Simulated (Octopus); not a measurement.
# CH2GeN (SMILES N#[C][GeH2]), step by step

Aim: energy and forces (UPBE), then energy and gradient (UPBE) of CH2GeN. The setting varied is the box margin. 

Program for the calculation: Octopus 16.4.

3 further runs of the same task are left out: 3 set aside as unsound or not needed.

## Step 1: Starting point

CH2GeN has 5 atoms, charge 0, and is taken as a doublet. SMILES: `N#[C][GeH2]`. Geometry: relaxed at PBE0-D4/def2-TZVP.

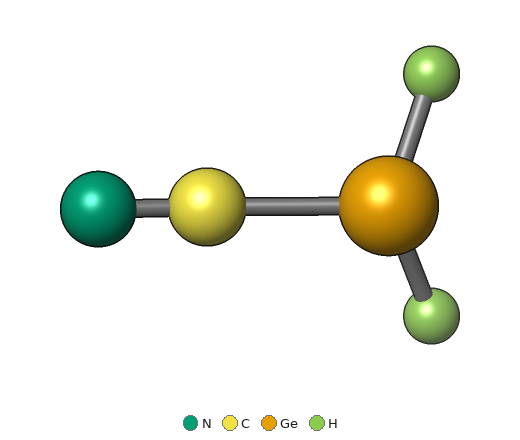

The structure, seen from a chosen angle (nitrogen teal, carbon yellow, germanium amber, hydrogen green).

## Step 2: Energy and gradient at UPBE (scalar, in the pseudopotentials, hgh_lda potentials, box margin 3.49998 angstrom, extra states 0, grid spacing 0.130019 angstrom, mix field default) (run 4)

File geometry.xyz:

```xyz
5

N      1.580700    -1.014620     1.301460
C      0.828400    -0.521220     0.578660
Ge    -0.325900     0.256080    -0.731840
H     -1.668900    -0.483320    -0.687640
H     -0.414300     1.763080    -0.460640
```

Started as:

```bash
$ OMP_NUM_THREADS=1 octopus > gs.log
```

The log of the run:

```text
Version                : 16.4
[... 85 lines left out ...]
** Warning:
[... 99 lines left out ...]
Converged eigenvectors: 0
#  State  Spin  Eigenvalue [eV]  Occupation    Error
[... 18 lines left out ...]
Converged eigenvectors: 0
#  State  Spin  Eigenvalue [eV]  Occupation    Error
[... 61 lines left out ...]
Converged eigenvectors: 0
#  State  Spin  Eigenvalue [eV]  Occupation    Error
[... 18 lines left out ...]
Converged eigenvectors: 0
#  State  Spin  Eigenvalue [eV]  Occupation    Error
[... 15 lines left out ...]
Info: SCF converged in   18 iterations
[... 1 line left out ...]
**   Some of the states are not fully converged!
[... 1 line left out ...]
Octopus emitted 3 warnings.
```

It took 50 s on 1 thread of Arm Neoverse V2, shared host; peak memory 0.23 GiB.

## Step 3: Energy and forces at UPBE (scalar, in the pseudopotentials, hgh_lda potentials, box margin 4 angstrom, extra states 0, grid spacing 0.13 angstrom, mix field default) (run 5)

geometry.xyz is that of step 2.

Started as:

```bash
$ OMP_NUM_THREADS=1 octopus > gs.log
```

The log of the run:

```text
Version                : 16.4
[... 180 lines left out ...]
Converged eigenvectors: 0
#  State  Spin  Eigenvalue [eV]  Occupation    Error
[... 18 lines left out ...]
Converged eigenvectors: 0
#  State  Spin  Eigenvalue [eV]  Occupation    Error
[... 64 lines left out ...]
Converged eigenvectors: 0
#  State  Spin  Eigenvalue [eV]  Occupation    Error
[... 18 lines left out ...]
Converged eigenvectors: 0
#  State  Spin  Eigenvalue [eV]  Occupation    Error
[... 15 lines left out ...]
Info: SCF converged in   19 iterations
[... 1 line left out ...]
**   Some of the states are not fully converged!
[... 1 line left out ...]
Octopus emitted 2 warnings.
```

Run time: 71 s. Hardware: 1 thread of Arm Neoverse V2, shared host; peak memory 0.31 GiB.

## Step 4: Results

| quantity | value |
| --- | --- |
| run 4, UPBE: total energy | -20.78958 Eh |
| run 4, UPBE: dipole moment | 3.87 D |
| run 4, UPBE: HOMO energy (highest over α and β) | -6.20 eV |
| run 5, UPBE: total energy | -20.79145 Eh |
| run 5, UPBE: dipole moment | 3.86 D |
| run 5, UPBE: HOMO energy (highest over α and β) | -6.26 eV |
